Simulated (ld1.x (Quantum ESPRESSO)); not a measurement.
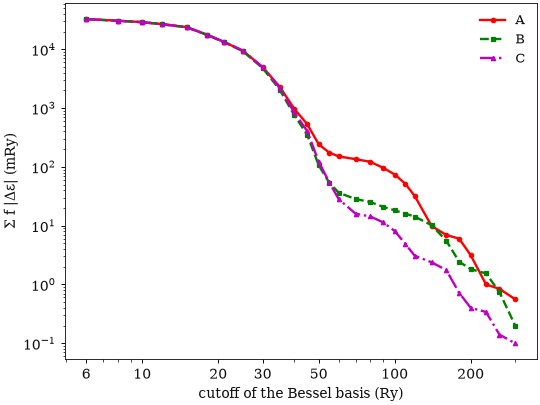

The occupation-weighted error of the valence levels in a spherical-Bessel basis for 3 variants of one potential.

Base settings:

* Element: astatine (At)
* Generator: ld1.x (Quantum ESPRESSO) 7.5
* Type: norm-conserving Troullier–Martins (Kleinman–Bylander form)
* Functional: LDA (PZ)
* Relativity: scalar-relativistic
* Frozen core: [Xe] 4f14
* Valence charge: 17
* Reference configuration: 5d10 6s2 6p3 (charge +2)
* Partial waves: 6s (bound): rc 1.40 bohr; 5d (bound): rc 1.35 bohr; 6p (bound): rc 2.10 bohr
* Local potential: the p channel
* Core correction: a·sin(br)/r model core inside 0.75 bohr

**Match the curves to these variants:**
1. base
2. waves 5d (bound): rc 0.98 bohr
3. all radii scaled by 0.90 (s 1.26, p 1.90, d 1.22 bohr)

A = 3, B = 2, C = 1.

**What did the other tests of these runs give?**

A: loose cutoff 140 Ry; bound ghosts none; largest test error -354 meV. B: loose cutoff 160 Ry; bound ghosts none; largest test error -420 meV. C: loose cutoff 100 Ry; bound ghosts none; largest test error -425 meV. The loose cutoff is the first of the cutoffs, on a coarse ladder, from which the occupation-weighted sum of valence levels, in a spherical-Bessel basis at the reference potential, stays within 10 and 1 mRy of its value at 400 Ry.

Run times: 3 timed runs behind this needed 2.1 to 2.2 s of wall time each, on one thread (processor not recorded).
